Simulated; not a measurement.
**Geometry relaxation, with input and output: CH10N2Si (part 2 of 4)**

CH10N2Si; RKS PBE0-D4/def2-TZVP. The geometry is a transition state displaced along its imaginary mode. The reaction was set up to form Si1–H8 and N2–H7 and to break Si1–N2 and H7–H8 (atoms counted from 1 in the order of the input); sticks are drawn by distance alone.

Geometry of the input (Å):
```
Si 0.3910  0.4660  1.1104
N  0.6283  -0.6045  -0.5204
C  -0.1119  -0.2103  -1.7191
H  0.1906  1.9111  0.7989
H  0.8544  -0.3542  2.2799
N  -1.3515  0.1496  1.3000
H  1.5062  -0.3055  -0.4007
H  2.0306  0.7315  0.7685
H  0.5768  -1.6033  -0.3332
H  -1.1808  -0.2838  -1.5143
H  0.1629  -0.8392  -2.5653
H  0.1333  0.8235  -1.9504
H  -2.0556  0.7797  0.9983
H  -1.7742  -0.6607  1.7475
```

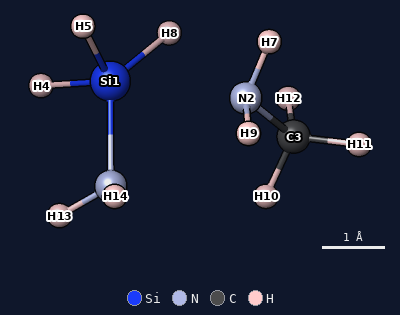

Figure 1. The geometry at step 13 of the log (ball-and-stick view, seen at a tilt; atoms are numbered from 1 in the order of the input).

## Trajectory as extended XYZ, continued
```
14
Properties=species:S:1:pos:R:3:forces:R:3 step=3 energy=-12050.73291
Si    0.4320    0.5018    1.1342   -0.0108   0.2043   0.2062
N     0.6662   -0.5996   -0.5288    1.7450   0.3671   0.1485
C    -0.1347   -0.2065   -1.6848   -0.0648   0.0801  -0.2454
H     0.1299    1.9601    0.8750   -0.1236   0.0122   0.0308
H     0.7571   -0.3251    2.3545   -0.0884  -0.0347   0.0457
N    -1.2946    0.0841    1.1623   -0.3338  -0.0248  -0.1366
H     1.7022   -0.4464   -0.6688   -1.4946  -0.4769  -0.0469
H     1.9616    0.8160    0.9436   -0.0180  -0.2270  -0.2682
H     0.4935   -1.5742   -0.2923    0.0915   0.1280   0.0100
H    -1.1840   -0.1959   -1.3777    0.1354  -0.0211  -0.0132
H     0.0057   -0.8850   -2.5344   -0.0048   0.0763   0.1289
H     0.1565    0.8023   -1.9847   -0.0554  -0.0535   0.0163
H    -2.0100    0.7535    0.9147    0.1499  -0.0673   0.0774
H    -1.6813   -0.6852    1.6872    0.0723   0.0373   0.0465
14
Properties=species:S:1:pos:R:3:forces:R:3 step=4 energy=-12050.79542
Si    0.4173    0.5105    1.1340    0.2115   0.1427   0.1272
N     0.6985   -0.5863   -0.5294    0.9571   0.0360  -0.0739
C    -0.1139   -0.1936   -1.6799   -0.1133   0.0102  -0.2219
H     0.0890    1.9692    0.8822   -0.0122  -0.0470   0.0652
H     0.7275   -0.3182    2.3612   -0.0212   0.0457   0.0248
N    -1.3054    0.0663    1.1502   -0.2438  -0.1147  -0.1803
H     1.7183   -0.5012   -0.7264   -1.0838  -0.1605   0.1840
H     1.9387    0.7838    0.8954    0.0227   0.0327   0.0125
H     0.4985   -1.5506   -0.2766    0.0165   0.0310  -0.0291
H    -1.1551   -0.1670   -1.3531    0.0708  -0.0239  -0.0250
H     0.0014   -0.8860   -2.5194    0.0014   0.0539   0.0542
H     0.1821    0.8070   -1.9983   -0.0096  -0.0281   0.0250
H    -2.0216    0.7459    0.9399    0.1064  -0.0345   0.0290
H    -1.6754   -0.6800    1.7203    0.0974   0.0565   0.0082
14
Properties=species:S:1:pos:R:3:forces:R:3 step=5 energy=-12050.83466
Si    0.4408    0.5289    1.1186   -0.3345   0.1903   0.4975
N     0.6981   -0.6218   -0.5519   -0.9062  -0.1944   0.2855
C    -0.0912   -0.1740   -1.7096    0.0309  -0.0434   0.0474
H     0.0231    1.9793    0.9914    0.1759  -0.0024  -0.0400
H     0.6949   -0.1737    2.4395    0.1260   0.0547  -0.1263
N    -1.2899   -0.0155    1.0689   -0.1804  -0.5231   0.1467
H     1.6671   -0.6872   -0.7792    0.8133   0.1099  -0.1307
H     1.9400    0.8388    0.8838   -0.0559  -0.1103  -0.1799
H     0.3876   -1.5537   -0.2794   -0.0715   0.1454  -0.0374
H    -1.1345   -0.1642   -1.4041   -0.0391   0.0148   0.0308
H     0.0398   -0.8343   -2.5670    0.0345  -0.0214  -0.0602
H     0.2136    0.8360   -1.9770    0.0344   0.0452  -0.0278
H    -1.9955    0.7016    0.9629    0.1390  -0.0401   0.0145
H    -1.5938   -0.6605    1.8032    0.2336   0.3748  -0.4201
14
Properties=species:S:1:pos:R:3:forces:R:3 step=7 energy=-12050.89303
Si    0.3866    0.5547    1.1185    0.2581   0.1505  -0.0057
N     0.6573   -0.6789   -0.5461   -0.1533   0.1301   0.0031
C    -0.0499   -0.1685   -1.7303    0.0328  -0.0825   0.0631
H     0.0068    2.0109    1.0416   -0.0586   0.0040   0.0569
H     0.7411   -0.0432    2.4520   -0.0339  -0.0221   0.0443
N    -1.3169   -0.0647    1.0175   -0.2447   0.2924   0.1626
H     1.6549   -0.7506   -0.7106   -0.0192  -0.1099   0.0338
H     1.8685    0.8336    0.7585   -0.1084   0.0460  -0.0600
H     0.2726   -1.5760   -0.2687    0.0513  -0.0642  -0.1748
H    -1.0986   -0.1028   -1.4493   -0.0817  -0.0033  -0.1048
H     0.0781   -0.8058   -2.6117   -0.0155  -0.0055   0.1292
H     0.3150    0.8313   -1.9693    0.0609   0.0009   0.0588
H    -2.0014    0.6840    1.1367    0.3082  -0.2424  -0.1400
H    -1.5139   -0.7240    1.7614    0.0039  -0.0940  -0.0664
14
Properties=species:S:1:pos:R:3:forces:R:3 step=8 energy=-12050.91301
Si    0.3923    0.5680    1.1229    0.0487   0.0597   0.0307
N     0.6396   -0.6867   -0.5405    0.0117  -0.0428  -0.0209
C    -0.0440   -0.1646   -1.7331    0.0656  -0.0162   0.0717
H    -0.0088    2.0209    1.0705   -0.0455  -0.0076   0.0601
H     0.7466   -0.0231    2.4629    0.0367   0.0173  -0.0315
N    -1.3051   -0.0733    1.0212   -0.2291   0.2804   0.1901
H     1.6378   -0.7870   -0.7020   -0.1037  -0.0711   0.0079
H     1.8547    0.8628    0.7269   -0.0798   0.0166  -0.0537
H     0.2345   -1.5830   -0.2859    0.0589   0.0185  -0.0858
H    -1.1006   -0.0847   -1.4807    0.0023   0.0041  -0.0532
H     0.0927   -0.8086   -2.6066   -0.0154   0.0108   0.0570
H     0.3461    0.8288   -1.9629    0.0117  -0.0222   0.0236
H    -1.9915    0.6703    1.1451    0.2302  -0.2045  -0.0991
H    -1.4940   -0.7399    1.7623    0.0076  -0.0432  -0.0970
14
Properties=species:S:1:pos:R:3:forces:R:3 step=9 energy=-12050.95833
Si    0.3771    0.6103    1.1229   -0.2286   0.0991   0.0993
N     0.5941   -0.7425   -0.5276    0.2012  -0.3637  -0.0567
C     0.0015   -0.1596   -1.7441    0.0717   0.1539   0.1214
H    -0.0869    2.0524    1.1803    0.0336  -0.0795   0.0789
H     0.8149    0.0557    2.4590    0.0714   0.0196  -0.2030
N    -1.3074   -0.0699    1.0303   -0.2810   0.4028   0.4479
H     1.5935   -0.9224   -0.6581   -0.4008   0.0124  -0.0146
H     1.7728    0.9679    0.5842   -0.1801  -0.0420  -0.0690
H     0.1124   -1.6199   -0.3264    0.1860   0.2333   0.0038
H    -1.0711   -0.0107   -1.5642    0.3208  -0.0093   0.0229
H     0.1411   -0.8109   -2.6096   -0.0034   0.0397  -0.0439
H     0.4823    0.8086   -1.9424   -0.1444  -0.2115   0.0402
H    -1.9837    0.6592    1.2831    0.3513  -0.4209  -0.1346
H    -1.4405   -0.8183    1.7128    0.0024   0.1662  -0.2926
14
Properties=species:S:1:pos:R:3:forces:R:3 step=10 energy=-12051.04194
Si    0.3513    0.6497    1.1126   -0.2373   0.1208   0.1672
N     0.5739   -0.7813   -0.5074    0.1211  -0.4591  -0.1303
C     0.0435   -0.1678   -1.7409    0.0084   0.2165   0.1658
H    -0.1342    2.0779    1.2950    0.0908  -0.0849   0.1311
H     0.8867    0.0509    2.3888    0.1002   0.0375  -0.2099
N    -1.3241   -0.0248    1.0442   -0.2894   0.0774   0.5963
H     1.5681   -1.0077   -0.6171   -0.4542   0.0805   0.0134
H     1.6726    1.0603    0.4463   -0.2599  -0.0248  -0.0739
H     0.0546   -1.6449   -0.3341    0.2265   0.2759   0.0161
H    -1.0325    0.0297   -1.5990    0.4904  -0.0453   0.0398
H     0.1789   -0.8239   -2.6025    0.0112   0.0393  -0.0762
H     0.5766    0.7812   -1.9225   -0.2272  -0.3244   0.0769
H    -1.9883    0.6701    1.4086    0.4067  -0.5024  -0.2003
H    -1.4271   -0.8696    1.6281    0.0126   0.5930  -0.5160
14
Properties=species:S:1:pos:R:3:forces:R:3 step=11 energy=-12051.17796
Si    0.3241    0.6877    1.1103   -0.0317   0.2196   0.2904
N     0.5630   -0.8213   -0.4878    0.1139  -0.3376  -0.2442
C     0.0739   -0.1893   -1.7295   -0.0451   0.1328   0.2068
H    -0.1393    2.0974    1.4511    0.1082  -0.1190   0.1717
H     0.9692    0.0314    2.3024    0.0386   0.0472  -0.1992
N    -1.3374    0.0339    1.0341   -0.3566  -0.3193   0.6726
H     1.5517   -1.0658   -0.5836   -0.3515   0.0613   0.0525
H     1.5529    1.1514    0.3262   -0.3396  -0.0315  -0.1120
H     0.0312   -1.6769   -0.3278    0.1920   0.1941   0.0029
H    -0.9964    0.0350   -1.6008    0.4035  -0.0528   0.0006
H     0.2076   -0.8353   -2.5992    0.0157   0.0117  -0.0526
H     0.6254    0.7504   -1.8916   -0.1796  -0.2861   0.0786
H    -1.9923    0.6860    1.4831    0.4073  -0.4880  -0.2602
H    -1.4333   -0.8847    1.5132    0.0249   0.9675  -0.6080
14
Properties=species:S:1:pos:R:3:forces:R:3 step=12 energy=-12051.35712
Si    0.3037    0.7335    1.1390    0.1152   0.2707   0.1793
N     0.5645   -0.8587   -0.4810    0.0366  -0.2370  -0.3014
C     0.0951   -0.2174   -1.7219    0.0050  -0.0203   0.2206
H    -0.1169    2.1079    1.6348    0.1338  -0.1265   0.1774
H     1.0333    0.0159    2.2343    0.0426   0.0341  -0.1205
N    -1.3398    0.0951    1.0194   -0.3443  -0.5451   0.5638
H     1.5478   -1.1072   -0.5663   -0.1632   0.0089   0.0533
H     1.4081    1.2159    0.2127   -0.3810   0.0539   0.0104
H     0.0344   -1.7113   -0.3247    0.1185   0.0497  -0.0133
H    -0.9657    0.0236   -1.5977    0.1810  -0.0414  -0.0157
H     0.2274   -0.8488   -2.6031    0.0122  -0.0171  -0.0338
H     0.6493    0.7168   -1.8664   -0.0728  -0.1460   0.0307
H    -1.9965    0.6991    1.5165    0.2554  -0.2876  -0.2086
H    -1.4443   -0.8643    1.4043    0.0608   1.0037  -0.5421
14
Properties=species:S:1:pos:R:3:forces:R:3 step=13 energy=-12051.53926
Si    0.2947    0.7917    1.1862   -0.1742  -0.0393   0.3216
N     0.5704   -0.9128   -0.4945    0.0266   0.0573  -0.2244
C     0.1078   -0.2565   -1.7233    0.0880  -0.1722   0.1603
H    -0.0669    2.1070    1.8172    0.0352   0.0392   0.2591
H     1.0921    0.0129    2.1856    0.0135   0.0353  -0.1119
N    -1.3394    0.1629    1.0052   -0.0922  -0.4898   0.3711
H     1.5511   -1.1532   -0.5684    0.0253  -0.0577   0.0156
H     1.2474    1.3174    0.1728   -0.1151   0.0311  -0.2386
H     0.0496   -1.7664   -0.3413    0.0340  -0.0737  -0.0001
H    -0.9435   -0.0043   -1.5973   -0.0458  -0.0180  -0.0114
H     0.2365   -0.8686   -2.6196    0.0009  -0.0278  -0.0340
H     0.6591    0.6755   -1.8514    0.0339  -0.0036  -0.0174
H    -2.0051    0.7146    1.5359    0.0816  -0.0700  -0.0969
H    -1.4535   -0.8203    1.2929    0.0885   0.7891  -0.3932
14
Properties=species:S:1:pos:R:3:forces:R:3 step=14 energy=-12051.67182
Si    0.2781    0.8330    1.2436   -0.0075   0.1134   0.0833
N     0.5921   -0.9458   -0.5063   -0.0186   0.0438  -0.1584
C     0.1211   -0.2947   -1.7288    0.0229  -0.1282   0.0676
H    -0.0072    2.0955    2.0077    0.0041  -0.0134   0.1646
H     1.1361   -0.0054    2.1335   -0.0170   0.0079  -0.0838
N    -1.3465    0.2329    1.0008   -0.0679  -0.4056   0.3332
H     1.5741   -1.1798   -0.5765    0.0441  -0.0170   0.0036
H     1.0934    1.3879    0.1304   -0.0782   0.0289  -0.0465
H     0.0864   -1.8086   -0.3591    0.0058  -0.1095   0.0182
H    -0.9313   -0.0453   -1.5987   -0.0377  -0.0326  -0.0114
H     0.2449   -0.9028   -2.6301    0.0083  -0.0069  -0.0234
H     0.6564    0.6455   -1.8608    0.0666  -0.0093  -0.0243
H    -2.0281    0.7509    1.5422    0.0434  -0.0600  -0.0614
H    -1.4693   -0.7633    1.2023    0.0317   0.5884  -0.2613
14
Properties=species:S:1:pos:R:3:forces:R:3 step=15 energy=-12051.75462
Si    0.2691    0.8864    1.2839   -0.0920  -0.0552   0.1484
N     0.6033   -0.9673   -0.5165    0.0623   0.0392  -0.0248
C     0.1368   -0.3390   -1.7452   -0.0285  -0.1284  -0.0451
H     0.0318    2.0559    2.1999    0.0182  -0.0126   0.0057
H     1.1796   -0.0253    2.0376   -0.0029   0.0672  -0.0518
N    -1.3517    0.3031    1.0320   -0.1243  -0.2299   0.2009
H     1.5890   -1.1889   -0.5733    0.0383   0.0039   0.0205
H     0.9606    1.5095    0.1253    0.0013  -0.0072   0.0023
H     0.1164   -1.8392   -0.3527   -0.0052  -0.0406  -0.0126
H    -0.9089   -0.0633   -1.6083   -0.0247   0.0140  -0.0633
H     0.2356   -0.9727   -2.6337   -0.0211   0.0114  -0.0275
H     0.6960    0.5819   -1.9135    0.0180  -0.0076   0.0117
H    -2.0490    0.7587    1.6053    0.0644  -0.0178  -0.0444
H    -1.5084   -0.6999    1.0592    0.0960   0.3637  -0.1200
14
Properties=species:S:1:pos:R:3:forces:R:3 step=17 energy=-12051.80048
Si    0.2388    1.0446    1.4812    0.0677  -0.3165  -0.2960
N     0.5518   -1.1082   -0.6222    0.2155   0.2208   0.0871
C     0.1480   -0.4413   -1.8535   -0.1143  -0.1375   0.1223
H     0.0579    2.1795    2.4336   -0.0529  -0.0272  -0.0110
H     1.2044    0.0814    2.0804    0.0069   0.0398   0.0992
N    -1.3376    0.4226    1.1851   -0.1885   0.2811   0.2777
H     1.5579   -1.1942   -0.5706    0.0155  -0.0390   0.0116
H     0.8789    1.5822    0.2520    0.0276   0.1012   0.0282
H     0.1710   -2.0421   -0.5392   -0.0405   0.0282  -0.1505
H    -0.9103   -0.1858   -1.7680   -0.0229  -0.0010  -0.1594
H     0.3072   -1.0385   -2.7594   -0.0399   0.0415  -0.0549
H     0.6884    0.5035   -1.9672   -0.0029  -0.1426   0.1165
H    -2.0672    0.6984    1.8213   -0.0442  -0.0091  -0.0095
H    -1.4887   -0.5021    0.8266    0.1730  -0.0396  -0.0611
14
Properties=species:S:1:pos:R:3:forces:R:3 step=18 energy=-12051.81834
Si    0.2528    1.0396    1.4896    0.1179   0.1780   0.0531
N     0.5277   -1.1091   -0.6273    0.0678  -0.0159   0.0546
C     0.1366   -0.4744   -1.8777   -0.0257   0.0575   0.0068
H     0.0539    2.1477    2.4721    0.0269   0.0004   0.0036
H     1.2176    0.0882    2.1082    0.0383  -0.0260  -0.0464
N    -1.3286    0.4547    1.2160   -0.3877  -0.3793  -0.1183
H     1.5373   -1.1643   -0.5446   -0.1302  -0.0248  -0.0431
H     0.8901    1.6616    0.2923    0.0042  -0.1132   0.0231
H     0.1732   -2.0575   -0.5732    0.0500   0.0630  -0.0018
H    -0.9344   -0.2468   -1.8540    0.0917  -0.0424  -0.0179
H     0.3468   -1.0659   -2.7782    0.0069   0.0124   0.0046
H     0.6605    0.4800   -1.9672   -0.0447  -0.0316  -0.0025
H    -2.0605    0.6933    1.8667    0.0805  -0.0342  -0.0686
H    -1.4727   -0.4473    0.7775    0.1041   0.3562   0.1529
14
Properties=species:S:1:pos:R:3:forces:R:3 step=19 energy=-12051.82372
Si    0.2522    1.0340    1.4911   -0.2408  -0.0062  -0.0016
N     0.5361   -1.0997   -0.6289   -0.1159   0.0133   0.0023
C     0.1393   -0.4797   -1.8853   -0.0120   0.0796  -0.0168
H     0.0786    2.1474    2.4728    0.0258  -0.0071  -0.0146
H     1.2120    0.0687    2.0969   -0.0094  -0.0329  -0.0065
N    -1.3588    0.4710    1.2275    0.3218   0.3464   0.1060
H     1.5429   -1.1418   -0.5474    0.0350  -0.0089  -0.0198
H     0.9058    1.6247    0.2882   -0.0560  -0.0568   0.0110
H     0.1984   -2.0527   -0.5784    0.0118  -0.0121   0.0328
H    -0.9402   -0.2930   -1.8822    0.1099  -0.0448   0.0110
H     0.3863   -1.0612   -2.7842    0.0072   0.0240   0.0333
H     0.6288    0.4938   -1.9632   -0.0492  -0.0274  -0.0241
H    -2.0731    0.7070    1.8933   -0.0160   0.0170   0.0455
H    -1.5080   -0.4185    0.7997   -0.0121  -0.2840  -0.1584
14
Properties=species:S:1:pos:R:3:forces:R:3 step=20 energy=-12051.82852
Si    0.2557    1.0249    1.4823   -0.0548  -0.0208   0.0493
N     0.5486   -1.1020   -0.6106   -0.0343   0.0094  -0.0197
C     0.1221   -0.4791   -1.8563    0.1558  -0.0271  -0.0039
H     0.1240    2.1438    2.4619   -0.0263   0.0050   0.0039
H     1.1859    0.0386    2.0988    0.0272  -0.0347  -0.0042
N    -1.3592    0.5085    1.1980    0.1039   0.1571   0.0316
H     1.5584   -1.1349   -0.5576    0.0171   0.0256   0.0279
H     0.9083    1.5874    0.2737    0.0320   0.0022  -0.0456
H     0.2287   -2.0616   -0.5535   -0.0193   0.0212  -0.0161
H    -0.9626   -0.3812   -1.8624   -0.0911  -0.0131  -0.0300
H     0.4310   -1.0127   -2.7648   -0.0321   0.0000   0.0033
H     0.5327    0.5313   -1.9029   -0.0244  -0.0015   0.0036
H    -2.0529    0.6767    1.9048   -0.0605   0.0035   0.0250
H    -1.5205   -0.3398    0.6887    0.0069  -0.1267  -0.0251
14
Properties=species:S:1:pos:R:3:forces:R:3 step=21 energy=-12051.83504
Si    0.2693    1.0196    1.5068   -0.0822  -0.0001  -0.0271
N     0.5041   -1.0766   -0.6151    0.0531  -0.0629  -0.0530
C     0.1179   -0.4927   -1.8937    0.0195   0.0258  -0.0401
H     0.1385    2.1452    2.4791    0.0117  -0.0063   0.0001
H     1.1944    0.0244    2.1201    0.0094  -0.0299   0.0074
N    -1.3474    0.5154    1.2178   -0.0093   0.0006   0.0261
H     1.5128   -1.0638   -0.5064   -0.1009   0.0156  -0.0153
H     0.9318    1.5591    0.2911    0.0302   0.0288  -0.0120
H     0.2243   -2.0495   -0.5648    0.0031   0.0265   0.0005
H    -0.9747   -0.4523   -1.9665    0.1287  -0.0285   0.0110
H     0.5045   -1.0233   -2.7785   -0.0537   0.0685   0.1078
H     0.4783    0.5394   -1.9284   -0.0462  -0.0688  -0.0235
H    -2.0488    0.7025    1.9150    0.0063  -0.0187  -0.0286
H    -1.5049   -0.3476    0.7236    0.0302   0.0494   0.0468
14
Properties=species:S:1:pos:R:3:forces:R:3 step=22 energy=-12051.83799
Si    0.2710    1.0310    1.5202   -0.0340   0.0199   0.0243
N     0.4872   -1.1006   -0.6309    0.0937  -0.0599  -0.0210
C     0.1177   -0.5046   -1.9084   -0.0235   0.0312  -0.0272
H     0.1504    2.1539    2.4965    0.0188  -0.0065  -0.0042
H     1.1895    0.0238    2.1274   -0.0022  -0.0134  -0.0084
N    -1.3467    0.5364    1.2312   -0.0452  -0.0124   0.0207
H     1.4919   -1.0531   -0.4935   -0.1208  -0.0061  -0.0137
H     0.9397    1.5704    0.3063    0.0137  -0.0003  -0.0165
H     0.2402   -2.0844   -0.6066    0.0164   0.0824  -0.0043
H    -0.9728   -0.5119   -2.0118    0.1183  -0.0086  -0.0064
H     0.5512   -1.0011   -2.7905   -0.0462   0.0632   0.0845
H     0.4327    0.5438   -1.9134   -0.0413  -0.1076  -0.0138
H    -2.0464    0.7264    1.9298    0.0180  -0.0181  -0.0348
H    -1.5054   -0.3301    0.7436    0.0344   0.0362   0.0207
14
Properties=species:S:1:pos:R:3:forces:R:3 step=23 energy=-12051.84018
Si    0.2752    1.0397    1.5313   -0.0001   0.0009   0.0163
N     0.4712   -1.1115   -0.6360    0.0574  -0.0667  -0.0133
C     0.1119   -0.5132   -1.9141   -0.0282   0.0383  -0.0371
H     0.1655    2.1599    2.5111    0.0076  -0.0085  -0.0052
H     1.1856    0.0201    2.1319   -0.0032  -0.0012  -0.0049
N    -1.3413    0.5507    1.2311   -0.0466   0.0274   0.0365
H     1.4703   -1.0391   -0.4795   -0.0632  -0.0102  -0.0001
H     0.9514    1.5746    0.3184    0.0042  -0.0060  -0.0116
H     0.2492   -2.1014   -0.6261    0.0167   0.0825   0.0000
H    -0.9737   -0.5632   -2.0458    0.0927   0.0032  -0.0093
H     0.5861   -0.9804   -2.7904   -0.0407   0.0485   0.0631
H     0.3853    0.5465   -1.8993   -0.0353  -0.1011  -0.0116
H    -2.0424    0.7300    1.9305    0.0010  -0.0095  -0.0197
H    -1.4941   -0.3126    0.7371    0.0377   0.0024  -0.0031
```

The PBE0-D4/def2-TZVP run behind this (14 atoms in its input) needed 79 s (wall time) on 8 threads of Arm Neoverse V2. Launch command: `dft run in.yaml --threads 8 --pin off --events-out ev --progress --plain --max-ram 19148MiB`. The host was shared, so the time is rough. The program was a development build.
